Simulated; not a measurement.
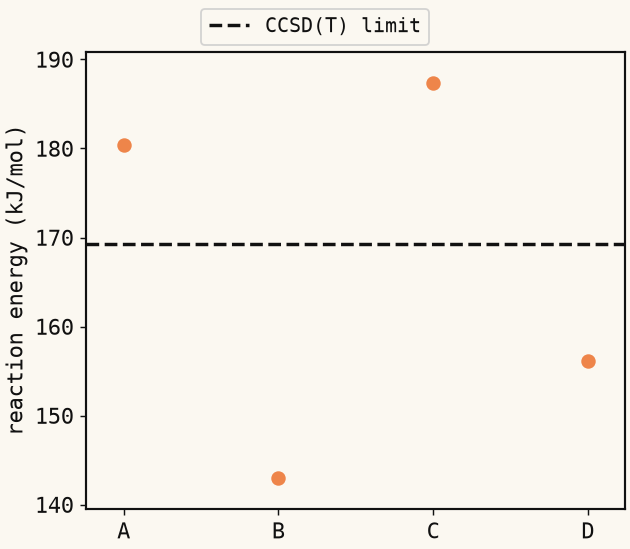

Electronic reaction energy of GaBH₄O (B[O][GaH2]) + C₂H₇AlO (CO[CH2][AlH2]) → C₂H₈AlBO ([BH2][AlH][CH2]OC) + GaH₃O ([OH][GaH2]) (SMILES in brackets) at several levels (functionals in def2-TZVPP unless a basis is named), isolated molecules at PBE0-D4 triple-zeta geometries, minima by their frequencies, no zero-point or thermal terms. The line is frozen-core CCSD(T) at the basis limit (MP2 extrapolated from triple and quadruple zeta, plus CCSD(T) less MP2 in a smaller set). The distance of CCSD/def2-TZVPP to the limit includes basis error.

> The letters stand for CAM-B3LYP, CCSD/def2-TZVPP, PBE and r2SCAN. Which is which?

A: CCSD/def2-TZVPP (180.4 kJ/mol); B: PBE (143.0 kJ/mol); C: CAM-B3LYP (187.3 kJ/mol); D: r2SCAN (156.2 kJ/mol).

Note: no scalar relativity up to krypton; outer-core shells are correlated without core-valence functions, which makes the correlated values less sure; one conformer of each flexible molecule.
